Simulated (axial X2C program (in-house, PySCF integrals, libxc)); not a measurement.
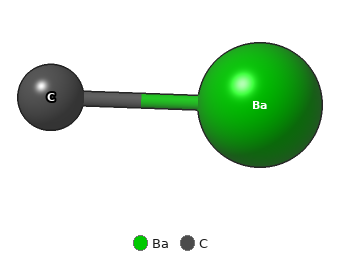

**Figure 1.** The molecule at the reference distance of 2.590 Å.

# Relativistic diatomic calculation for BaC⁻

System: BaC⁻, single determinant with M_S = 3/2 and |Λ| = 0.
Method: PBE0, spin-free X2C-1e, Ba dyall-acv3z, C dyall-av3z (cores contracted) (axial X2C program (in-house, PySCF integrals, libxc)).

## What the run reported

- outcome: not converged in a step after the SCF shown
- largest ⟨S²⟩ along the curve: 3.79
- hardware: 1 thread of Arm Neoverse V1, 24 GiB of memory available, shared host
- wall time: 7.9 s
- peak memory: 1 GiB

## What went wrong

The SCF whose log is shown converged, but a later step did not. The run therefore gave no full result.

## Input file
```
{"zs": [56, 6], "q": -1, "bas": ["dyall-acv3z", "dyall-av3z"], "levels": ["PBE0", "HF", "M06"], "cc": true, "r0": 2.28, "thr": -2.0, "nmax": 90, "npts": 10, "nst": 2, "ntry": 6}
```

The line is the task of a batch: nuclear charges, charge, bases, the levels to run, a first guess of the distance and further settings. This report covers PBE0 without spin-orbit coupling. The log is that of the reference distance 2.59 Å, started from orbitals converged before.

Launched within a batch (the task file carries these settings):
```bash
python <driver script> task.json out
```

## Log
```
spin-free X2C-1e  PBE0
basis functions 219  fitting functions 1118  grid points 5084
iter        total energy     max residual
   1      -8172.400863368     2.32e-05
   2      -8172.400863398     1.70e-05
   3      -8172.400863411     9.29e-06
   4      -8172.400863416     6.43e-06
converged
one-electron -11300.61467586  Coulomb 3264.70369656  exact exchange -50.54685673  xc functional -154.59304394  nuclear repulsion 68.65001655
```

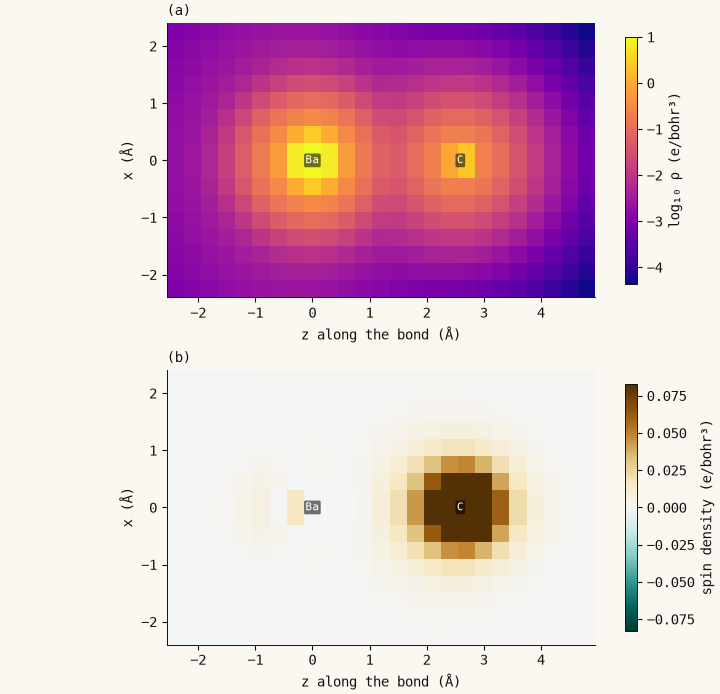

**Figure 2.** (a) electron density on a logarithmic scale; (b) spin density, in a plane that holds the axis, at 2.59 Å, on points 0.3 Å apart (one half computed, the other mirrored); the structure near the nuclei is finer than these points.

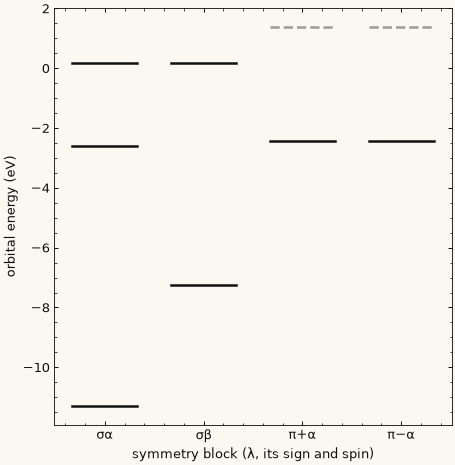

**Figure 3.** Orbital energies near the frontier at 2.59 Å, filled (solid) and empty (dashed); a label such as π−α means λ = −1 and α spin. The highest filled orbital (σβ; 71 % Ba s, 16 % Ba p) lies at 0.17 eV, the lowest empty one (π+α; 99 % Ba p) at 1.39 eV. A filled level above zero is held only by the finite basis .
